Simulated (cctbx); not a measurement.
# Structure factors of KCl: free atoms against the crystal

KCl, cubic, space group Pm3̄m (No. 221), with a = 3.819 Å. Static structure factors of the conventional cell, from a PBE density from GPAW (a 450 eV cutoff and 5 × 5 × 5 k-points), are set against those of free spherical atoms at the same places. The geometry is the one relaxed with PBE.

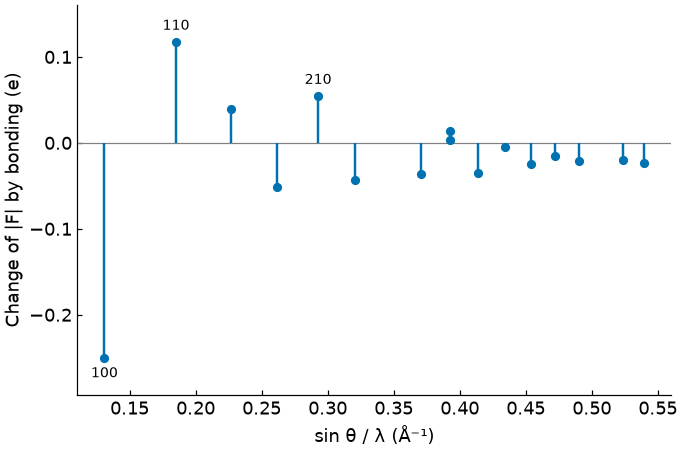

Among the reflections shown the largest change is on 100: |F| goes from 1.59 to 1.34 e, a change of −15.7 %. Past 0.37 Å⁻¹ no reflection shown changes by more than 0.04 e. The outer electrons, which bonding moves, are spread out in space, so they scatter to low angles; the compact cores rule the rest.

| reflection | d (Å) | free atoms (e) | crystal (e) | change (e) |
| --- | --- | --- | --- | --- |
| 100 | 3.819 | 1.59 | 1.34 | −0.250 |
| 110 | 2.700 | 26.64 | 26.76 | 0.117 |
| 111 | 2.205 | 1.69 | 1.73 | 0.039 |
| 200 | 1.909 | 22.33 | 22.28 | −0.052 |
| 210 | 1.708 | 1.43 | 1.49 | 0.054 |
| 211 | 1.559 | 19.76 | 19.72 | −0.043 |
| 220 | 1.350 | 18.08 | 18.05 | −0.036 |
| 221 | 1.273 | 0.92 | 0.93 | 0.003 |

This is not the usual form of KCl, which has the space group Fm3̄m.

Values given without a source come from calculations.

Measured cost of this study's runs, whether or not they are used above (KCl), on shared hosts:

| program | run | level | atoms | k-mesh | cutoff | hardware | wall time |
| --- | --- | --- | --- | --- | --- | --- | --- |
| GPAW | SCF and density | PBE | 2 | 5×5×5 | 450 eV | 4 MPI ranks of Arm Neoverse N1 | 6.5 s |
| cctbx | structure factors | – | – | – | – | 1 thread of Arm Neoverse N1 | 0.47 s |

Each time is that of one step. Some steps read the files of earlier runs, which need not all be listed here.
